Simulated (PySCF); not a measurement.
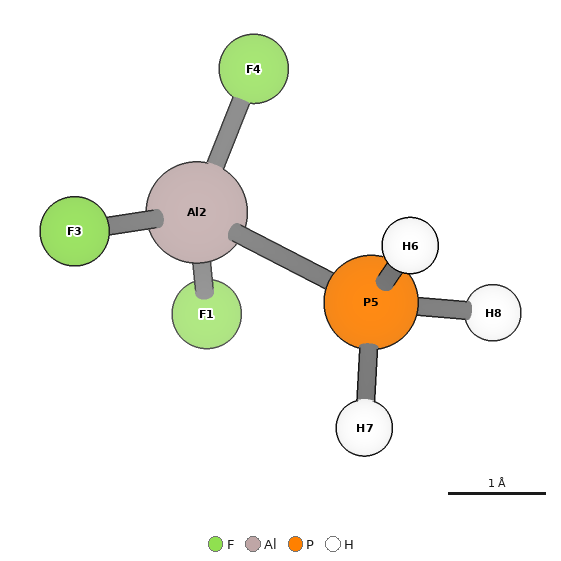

Figure 1. The input geometry (ball-and-stick view, seen at a tilt; atoms are numbered from 1 in the order of the input). Sticks mark near contacts. Bond lengths as drawn: Al–F 1.62 to 1.65 Å, Al–P 2.45 Å and H–P 1.39 Å.

Geometry relaxation of AlPH3F3

- system: AlPH3F3
- method: PBE0-D3(BJ)/def2-SVPD geometry optimisation, gas phase (PySCF 2.14.0)

**The input**
```
{"job": {"xc": "PBE0", "basis": "def2-SVPD", "d3": "d3bj", "grid": 2, "kind": "geom", "shake": 0.01}, "charge": 0, "multiplicity": 1, "parts": [{"atoms": "0-3", "charge": 0, "multiplicity": 1}, {"atoms": "4-7", "charge": 0, "multiplicity": 1}]}
F      0.961860     0.331231    -1.336887
Al     0.116753    -0.038288     0.033644
F      0.120686    -1.613470     0.502715
F     -1.180041     0.861593     0.397371
P      1.688740     0.917073     1.644316
H      1.408986     0.949942     3.002631
H      2.984231     0.423734     1.745201
H      2.039328     2.260528     1.512913
```

The first line tells a small driver script what to run in PySCF; the rest is the geometry in Å.

Run on 1 CPU thread, shared host.

Run as:
```bash
OMP_NUM_THREADS=1 python <driver script> task.json out
```

**Log**
```
step   0  E = -884.43137248  max force = 0.028806
step   1  E = -884.43592897  max force = 0.003420
step   2  E = -884.43605880  max force = 0.001027
step   3  E = -884.43606988  max force = 0.000248
optimisation converged
```

**Trajectory as extended XYZ (Å, eV, eV/Å), 4 frames, from step=0 to step=3**
```
8
Properties=species:S:1:pos:R:3:forces:R:3 step=0 energy=-24066.60348
F     0.9619    0.3312   -1.3369    0.3971   0.2054  -0.6546
Al    0.1168   -0.0383    0.0336    0.9091  -0.3584  -0.2339
F     0.1207   -1.6135    0.5027   -0.0118  -0.9584   0.2977
F    -1.1800    0.8616    0.3974   -1.4813   1.0080   0.3992
P     1.6887    0.9171    1.6443    0.0191   0.0839  -0.1338
H     1.4090    0.9499    3.0026   -0.3428  -0.1029   0.6546
H     2.9842    0.4237    1.7452    0.5353  -0.4032  -0.1039
H     2.0393    2.2605    1.5129   -0.0248   0.5256  -0.2252
8
Properties=species:S:1:pos:R:3:forces:R:3 step=1 energy=-24066.72747
F     0.9705    0.3578   -1.3818   -0.0976  -0.0437   0.1372
Al    0.1074   -0.0445    0.0060    0.0441  -0.0298  -0.0067
F     0.1056   -1.6569    0.4832   -0.0041   0.1667  -0.0629
F    -1.2421    0.8824    0.3840    0.0881  -0.0719  -0.0406
P     1.6897    0.9150    1.6647    0.1720   0.1002   0.1754
H     1.3428    0.9065    3.0444    0.0092  -0.0218  -0.1758
H     2.9998    0.3664    1.7385   -0.1610   0.0426  -0.0276
H     2.0121    2.2902    1.5046   -0.0508  -0.1422   0.0010
8
Properties=species:S:1:pos:R:3:forces:R:3 step=2 energy=-24066.73101
F     0.9729    0.3596   -1.3767   -0.0303  -0.0059   0.0368
Al    0.1128   -0.0400    0.0085    0.0248  -0.0075   0.0069
F     0.1103   -1.6503    0.4778   -0.0041   0.0528  -0.0166
F    -1.2380    0.8823    0.3818    0.0290  -0.0246  -0.0159
P     1.6902    0.9155    1.6674    0.0199   0.0139   0.0144
H     1.3371    0.8996    3.0373   -0.0197  -0.0152  -0.0084
H     2.9917    0.3653    1.7384   -0.0088  -0.0122  -0.0115
H     2.0087    2.2848    1.5090   -0.0107  -0.0013  -0.0058
8
Properties=species:S:1:pos:R:3:forces:R:3 step=3 energy=-24066.73131
F     0.9766    0.3657   -1.3751    0.0001   0.0041  -0.0080
Al    0.1174   -0.0364    0.0078    0.0128   0.0083   0.0116
F     0.1132   -1.6456    0.4743   -0.0006  -0.0032  -0.0008
F    -1.2344    0.8831    0.3785   -0.0035   0.0002  -0.0040
P     1.6895    0.9145    1.6691   -0.0063  -0.0010  -0.0118
H     1.3286    0.8909    3.0360   -0.0113  -0.0084   0.0118
H     2.9887    0.3608    1.7387    0.0091  -0.0090  -0.0013
H     2.0061    2.2840    1.5140   -0.0003   0.0089   0.0026
```

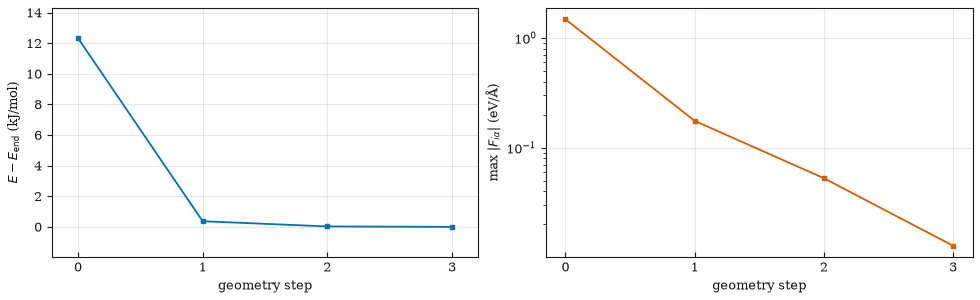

Figure 2. Progress of the relaxation, step by step (steps are counted from 0).

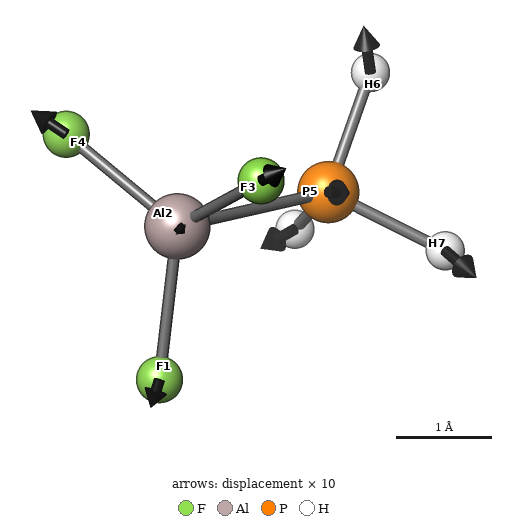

Figure 3. The starting structure with the displacements as black arrows, magnified 10 times (ball-and-stick view, seen at a tilt). The two geometries are laid on each other by the best rigid fit. Over 3 geometry steps the energy falls by 12.3 kJ/mol. The largest force component goes from 1.5 to 0.013 eV/Å. H7 moves most after the best rigid fit: 0.055 Å. Largest moves by element: H 0.055 Å, F 0.047 Å, P 0.038 Å, Al 0.011 Å. Among the contacts that change: Al2–F4 1.620 → 1.676 Å, Al2–P5 2.445 → 2.477 Å, Al2–F3 1.644 → 1.675 Å, P5–H6 1.387 → 1.414 Å. Among the angles that change: H6–P5–H7 97.2° → 100.4°, Al2–P5–H6 121.6° → 118.7°, Al2–P5–H7 120.6° → 117.8°. (Atoms are counted from 1 in the order of the input.)

**Key numbers**

| quantity | value |
| --- | --- |
| outcome | converged |
| total energy | −884.436070 hartree |
| dipole moment | 5.92 D |
| point group | C1 |
| wall time | 31 s |
| peak memory | 0.62 GiB |

Hardware used: one thread of Arm Neoverse V2. The machine was shared with other jobs.
